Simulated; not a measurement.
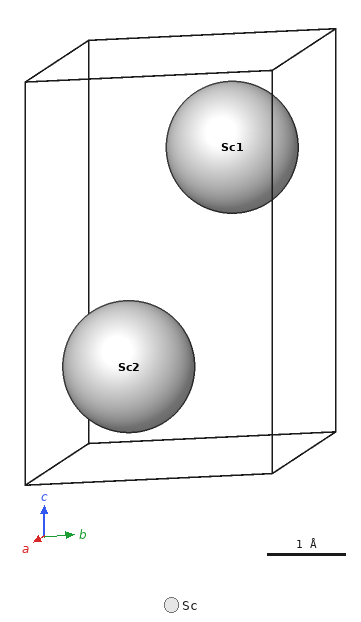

Fig. 1: The structure (spheres-only view of the cell of the calculation, seen slightly off an axis; atoms are numbered from 1 in the order of the input). An atom can appear more than once, as a periodic image.

# Single-point calculation, with input and output: Sc

System: Sc (P6₃/mmc, 2 atoms in the cell).
Method: DFT PBEsol, scalar-relativistic, plane waves, PAW, no spin polarisation.

It belongs to a series of runs on one base structure; here: bands on a fine mesh, Fermi surface. Figures and captions count atoms from 1; the log counts them from 0 in places.

Input file:
```yaml
crystal:
  lattice:
    - [3.3100001542, 0.0, 0.0]
    - [-1.6550000771, 2.86654422, 0.0]
    - [0.0, 0.0, 5.2761402458]
  atoms:
    - { symbol: Sc, position: [0.3333333333, 0.6666666667, 0.75] }
    - { symbol: Sc, position: [0.6666666667, 0.3333333333, 0.25] }
basis:
  ecutwfc: 420
  ecutrho_ratio: 4
kpoints:
  mp_grid: { grid: [12, 12, 6] }
hamiltonian:
  xc: pbesol
scf:
  occupations: { method: gaussian, width: 0.05 }
output:
  forces: true
  stress: true
  eigenvalues: true
  eigenstates:
    nscf_kmesh: { grid: [20, 20, 12] }
    de_dk: true
    e_range: [-2.5, 2.5]
  write_density: true
  write_potential: true
  elf: true
  volumetric_format: npy
```

Command:
```bash
dft run input.yaml --threads 4 --pin off --max-ram 9216MiB --backend cpu --events-out ev --progress --plain --runs-dir out
```

Output:
```
Engine: dft, aarch64-unknown-linux-gnu
Pseudopotentials: kind: paw
Pseudopotential: Sc, paw, valence charge 11, recommended cutoff 420 eV (normal), Sc.paw
Functional definition: PBEsol
  exchange = pbesol_x
  correlation = pbesol_c
Crystal: 2 atoms, lattice volume = 50.061 Å³
Basis set: ecut = 420 eV, 989 PW (Γ), exchange–correlation on 48×48×72 points (8 copies of the dense FFT grid, shifted against one another)
Bands: 15, of which v1, the nominal top of the filled ones, is band 11 counted from 1 (10 counted from 0)
Symmetry: 24 space group operations
Space group: P63/mmc (ITA 194), of the structure as read, at distance tolerance 3.7e-5 Å
k-points: 76 of 864
Non-local potential: Sc, projectors of the file, l = 0: 3, l = 1: 2, l = 2: 3, l = 3: 1
PAW form: soft (Blöchl's): semilocal exchange-correlation on the pseudo side does not see the compensation charge
PAW frozen core: Sc, regenerated for the run's functional, and the local potential with it (the file was generated under x = pbe(κ = 0.804, μ = 0.2195149727645171), c = pbe(β = 0.06672455060314922))
PAW one-centre angular grid: Sc, 590 points (default); XC on 64 Gauss nodes
Initial density: superposition of atomic densities (neutral atoms: chi_scale 0, normalization atom), corrected by the library's trained network
Initial wavefunctions: pseudopotential atomic-orbital guess
Functional: x = pbesol(κ = 0.804, μ = 0.12345679012345678), c = pbesol(β = 0.046)
SCF iter   1: F=—  HF=-4222.712247 eV  |F-HF|=—  |Δ(HF+E_count)|=         —  Δρ=4.05e-3  dr2=7.96e-3  ethr=1.77e-3  ⟨swp⟩=3.4  Hψ=4746  notcnv=0
preconditioner: auto → none  [metal: Δε(μ)=0.024 eV  Ē_g=2.483 eV  σ=0.050 eV  W_gap=0.26  n_scr=8 (ndim 8)  ℏωp=12.9 eV  f_vac=0.000  D(μ)=4.45/eV (n_scr^D=54)  sad-step TF]
SCF iter   2: F=—  HF=-4222.709452 eV  |F-HF|=—  |Δ(HF+E_count)|=   2.80e-3  Δρ=1.95e-3  dr2=2.09e-3  ethr=3.62e-5  ⟨swp⟩=2.4  Hψ=2272  notcnv=0  defer=16
SCF iter   3: F=—  HF=-4222.708839 eV  |F-HF|=—  |Δ(HF+E_count)|=   6.13e-4  Δρ=1.35e-4  dr2=5.30e-6  ethr=9.50e-6  ⟨swp⟩=3.0  Hψ=2196  notcnv=0  defer=16
SCF iter   4: F=—  HF=-4222.708806 eV  |F-HF|=—  |Δ(HF+E_count)|=   3.26e-5  Δρ=2.41e-5  dr2=1.69e-7  ethr=2.41e-8  ⟨swp⟩=2.0  Hψ=1353  notcnv=0  defer=16
SCF iter   5: F=—  HF=-4222.708807 eV  |F-HF|=—  |Δ(HF+E_count)|=   7.64e-7  Δρ=2.62e-6  dr2=1.64e-9  ethr=7.69e-10  ⟨swp⟩=2.1  Hψ=1759  notcnv=0  defer=16
SCF iter   6: F=—  HF=-4222.708807 eV  |F-HF|=—  |Δ(HF+E_count)|=  7.88e-10  Δρ=4.21e-7  dr2=6.97e-11  ethr=7.46e-12  ⟨swp⟩=2.1  Hψ=1941  notcnv=0  defer=16
SCF iter   7: F=-4222.708807 eV  HF=-4222.708807 eV  |F-HF|=0.00e0  |Δ(HF+E_count)|=  3.18e-11  Δρ=3.45e-8  dr2=3.47e-13  ethr=1.00e-12  ⟨swp⟩=5.3  Hψ=4299  notcnv=0
SCF 1 converged in 7 iterations: F = -4222.708807 eV  dr2 = 3.47e-13
  greatest PAW one-centre occupation: 0.998 electrons in one spin orbital (limit 2), on the Sc atom at site 1 (counted from 0), in its partial waves of l = 0
```

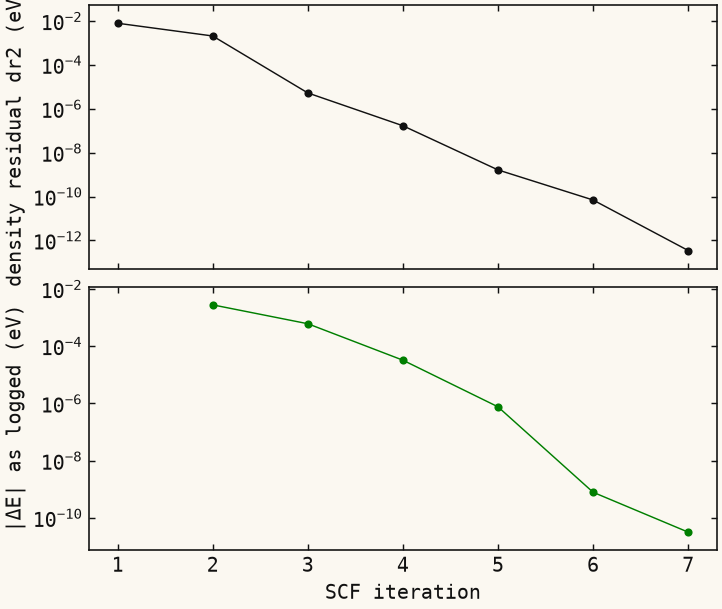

Fig. 2: Convergence of the self-consistent field: density residual dr2 and size of the energy change against the SCF iteration. The residual falls at every step.

```
NSCF: frozen V_eff on 308 k-points
SCF converged after 7 iterations
Free energy (F): -4222.708807 eV
Harris-Foulkes:  -4222.708807 eV  (|F-HF|=0.00e0)
Internal energy: -4222.703403 eV  (E = F + TS)
E sigma→0 (E₀):  -4222.706105 eV
Entropy (-TS):   -0.005405 eV (-2.702 meV/atom)
Fermi energy:    8.978909 eV
--- Per-component energies (eV) ---
  E_band       = -341.944817
  E_kinetic    = 519.286316
  E_local      = -1699.753733  (includes V_loc(G=0)·N_el)
  E_nonlocal   = 168.451649
  E_hartree    = 578.616939
  E_xc         = -205.517984
  E_vxc        = -255.539456  (∫ρ·V_xc dr)
  E_paw        = -1863.909552  (= ΣΔE_a)
  E_vpaw       = -231.623502  (= ΣTr[D̂ρ^β])
  E_aug_tail   = 0.000022  (compensation charges beyond the density's cutoff)
  E_ewald      = -1720.135109
  E_core_change = 0.258050  (= ΣΔE_core)
  E_smearing   = -0.005405  (= −TS)
  E_closure    = -0.000000  (closes the sum)
  Σ components = -4222.708807   (vs F -4222.708807, Δ=0.00e0)
--- Forces (eV/Å), atoms counted from 1 ---
  atom   1  Sc     0.00000000    -0.00000000     0.00000000
  atom   2  Sc     0.00000000     0.00000000     0.00000000
  max |Σ_I F_I| component: 2.78e-17 eV/Å
--- Stress (GPa, compression-positive) ---
       -2.309118      -0.000000       0.000000
       -0.000000      -2.309118       0.000000
        0.000000       0.000000      -4.393609
  P = ⅓ Tr σ = -3.0039 GPa (-30.039 kbar)
--- Band table (eV; the first three rows and the last of 76) ---
  k-point 0: bands = ["-40.2654", "-40.2033", "-19.1627", "-18.8343", "-18.8343", "-18.7771", "-18.7771", "-18.7619", "3.8746", "7.3133", "9.4003", "10.5716", "10.5716", "10.6813", "10.9793"]
  k-point 1: bands = ["-40.2613", "-40.2075", "-19.1367", "-18.8305", "-18.8305", "-18.7896", "-18.7809", "-18.7809", "4.0536", "7.0232", "9.3892", "10.5057", "10.5057", "10.5645", "10.8838"]
  k-point 2: bands = ["-40.2499", "-40.2189", "-19.0650", "-18.8646", "-18.8200", "-18.8200", "-18.7914", "-18.7914", "4.5695", "6.2615", "9.5280", "10.2543", "10.4514", "10.4514", "10.6834"]
  k-point 75: bands = ["-40.1963", "-40.1963", "-19.0794", "-19.0794", "-18.9908", "-18.9908", "-18.8323", "-18.8323", "8.5978", "8.5978", "8.8480", "8.8480", "9.2361", "9.2361", "11.3004"]
--- Fermi surface from the table of eigenstates, both spin states counted (twice the sheets' area in a run without spin) ---
  How far the three rows differ hints at the mesh's error and does not bound it.
  reading                E - E_F (eV)   area (Å⁻²)  resistivity times mean free path along x, y, z (Ω·m²), under one mean free path over the surface
  by tetrahedra                0.0075       34.050  1.4233e-15  1.4233e-15  5.1648e-16
  by the states' slopes        0.0071       33.326  1.4505e-15  1.4505e-15  5.2867e-16
  on every second point        0.0026       33.913  1.3001e-15  1.3001e-15  5.5879e-16
```

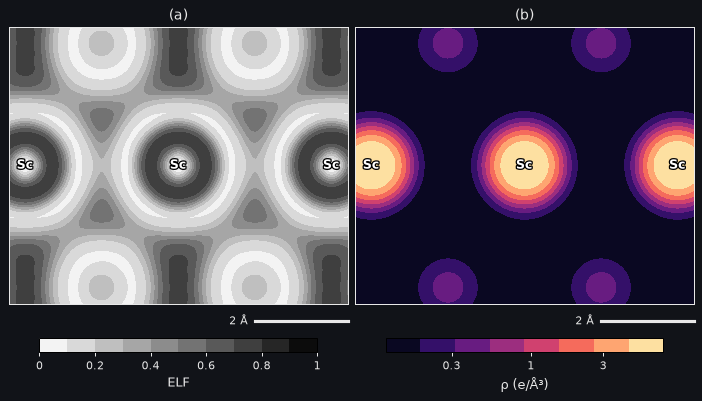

Fig. 3: (a) electron localisation function; (b) valence electron density on the (100) plane of the conventional cell. Sc–Sc (3.31 Å): ρ is about 0.11 e/Å³ halfway; the ELF is about 0.30 at the midpoint; no localised pair between them. Away from the nuclei the density in this plane falls to 0.11 e/Å³ at its lowest. The strong features right at Sc lie inside the PAW spheres (semicore, d or f shells) and say nothing about bonding. The fields are those of the smooth PAW valence density.

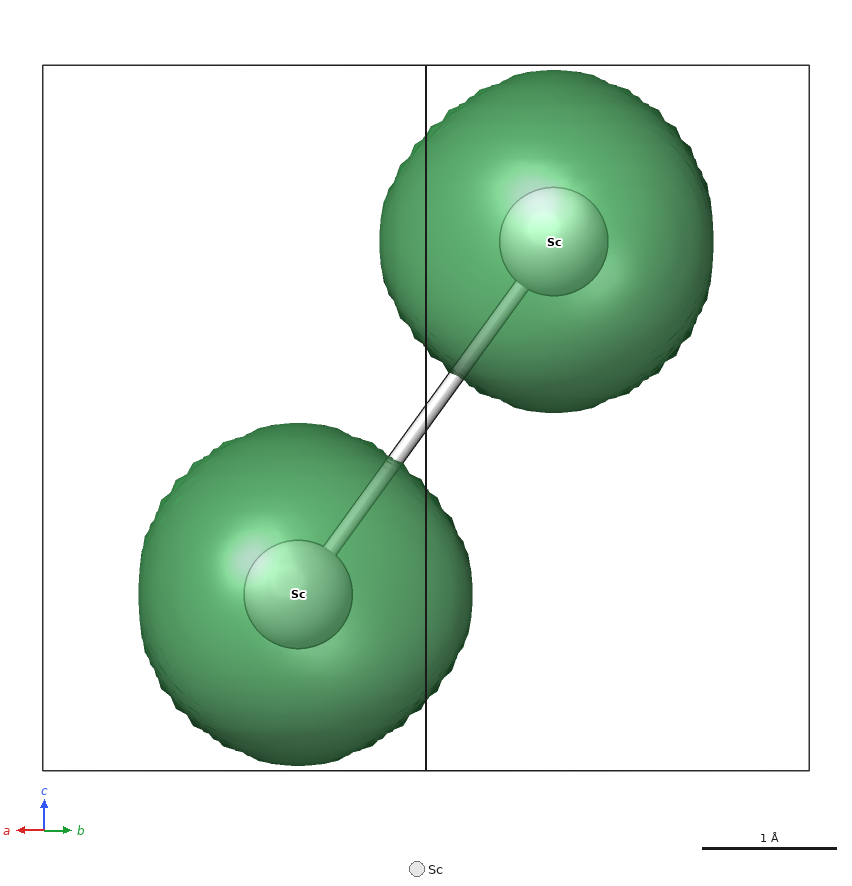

Fig. 4: Isosurface of the valence pseudo-density at 0.15 e/Å³ (green), seen along [110]. Sticks mark near contacts. The outline is the cell set on symmetry axes. At this value the density breaks into separate islands; it holds about 80 % of the electrons treated as valence (semicore included). It is pinched off along the Sc–Sc (3.26 Å) and Sc–Sc (3.31 Å) contacts. On the grid the lowest density along these lines, outside the cores, is 0.11 e/Å³ (Sc–Sc, 3.26 Å) and 0.11 e/Å³ (Sc–Sc, 3.31 Å).

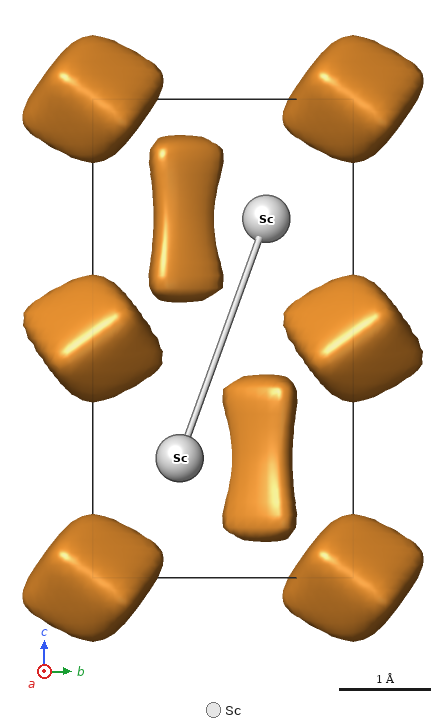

Fig. 5: Isosurface of the ELF at 0.6 (orange), seen along the a axis. Core shells and regions of very low density are left out. Sticks mark near contacts. The outline is the cell set on symmetry axes. Profiles from the grid: Sc–Sc (3.26 Å): the ELF is about 0.25 at the midpoint (no localised pair between them). Sc–Sc (3.31 Å): the ELF is about 0.30 at the midpoint; no localised pair between them.

Key numbers:

```csv
quantity,value
outcome,converged
space group (tolerance 0.01 Å),P6₃/mmc (194)
electrons treated,22
free energy,−4222.7088 eV
Fermi energy,8.979 eV
gap on the k-point mesh,none (metallic)
pressure,−3.00 GPa
largest force (length of the vector),under 0.001 eV/Å
hardware,"4 threads of Arm Neoverse V1, 24 GiB of memory available, shared host"
wall time,3.5 s (CPU time 11 s)
peak memory,0.39 GiB
```
